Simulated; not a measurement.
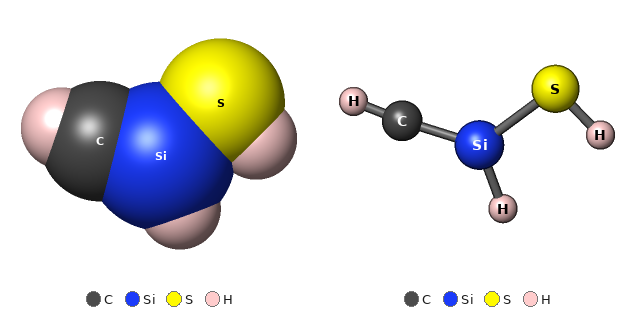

Two views of one molecule.

State: neutral, doublet. The geometry was computed by an optimisation with PBE0-D4/def2-TZVP. No frequency run is at hand to confirm it as a minimum.

Which formula does it have?

CH₃SSi, 6 atoms: 1 carbon, 3 hydrogen, 1 sulfur and 1 silicon.

How many atoms are distinct by symmetry?

6: 1 C, 1 Si, 1 S, 1 H, 1 H, 1 H.

The parts below concern this one geometry. Atoms keep their numbers from picture to picture.

### Geometry

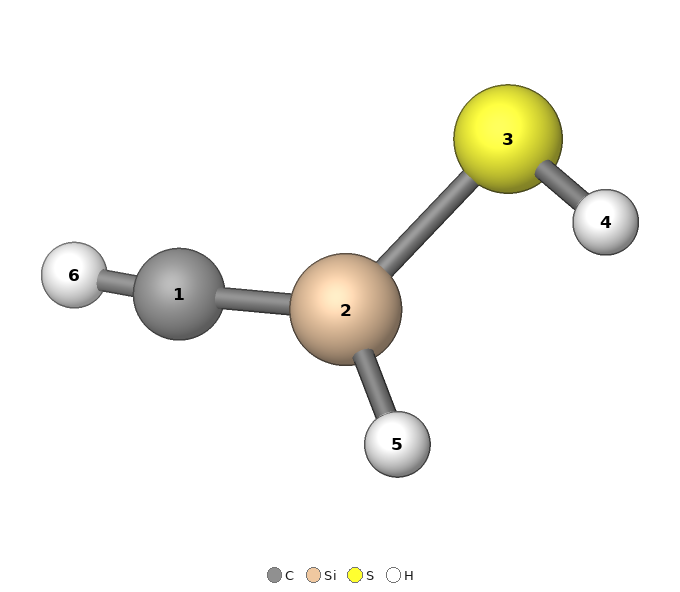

The atoms are numbered. No frequency run is at hand to confirm it as a minimum.

Give these bond angles: Si2–C1–H6, C1–Si2–S3, C1–Si2–H5, S3–Si2–H5, Si2–S3–H4.

| angle | degrees |
| --- | --- |
| Si2–C1–H6 | 175.3 |
| C1–Si2–S3 | 124.1 |
| C1–Si2–H5 | 123.7 |
| S3–Si2–H5 | 112.2 |
| Si2–S3–H4 | 92.7 |

### Electronic properties

No frequency run is at hand to confirm it as a minimum. Properties computed with UKS PBE0-D4/def2-TZVPP.

Give the ⟨S²⟩ of the determinant at this level.

0.769.

Estimate the HOMO energy (Kohn–Sham orbital).

−6.19 eV.

### Dipole moment

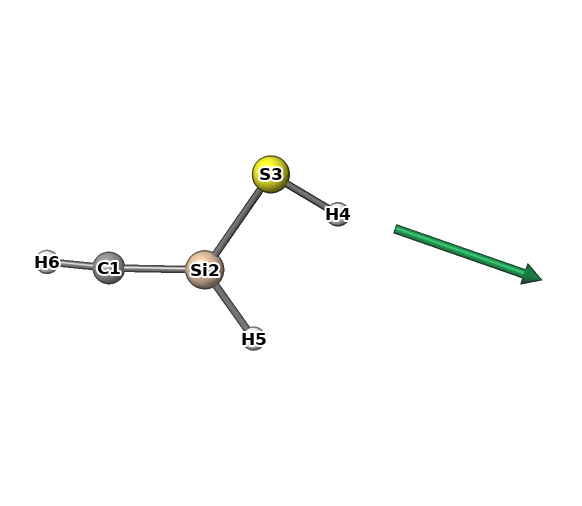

The arrow beside the molecule shows the direction of the dipole moment, from the negative to the positive end (its length means nothing). No frequency run is at hand to confirm it as a minimum. Level of theory: UKS PBE0-D4/def2-TZVP.

Estimate the dipole moment.

1.58 D; it points from the side of H6 to the side of H4 (the outermost atoms at the two ends).

### Charges

The questions are on Mulliken charges. No frequency run is at hand to confirm it as a minimum. Level of theory: UKS PBE0-D4/def2-TZVP.

Which atom carries the highest charge (most positive or least negative)?

Si2 (0.28 e).

And the lowest?

C1 (−0.39 e).

Give the Mulliken charges atom by atom.

```tsv
atom	value (e)
C1	−0.39
Si2	0.28
S3	−0.26
H4	0.18
H5	0.02
H6	0.18
```

Mulliken values depend strongly on the basis set and can even reverse the polarity of a bond.

Wall times with 6 atoms in the input: PBE0-D4/def2-TZVPP, 8.5 s; PBE0-D4/def2-TZVP, 73 s. They ran on 2 threads of Intel Xeon Platinum 8259CL. Launch command: `dft run in.yaml --threads 2 --pin off --events-out ev --progress --plain --max-ram 4352MiB`. Each time covers all that its run computed. The hosts were shared, so the times are rough. The program was a development build.
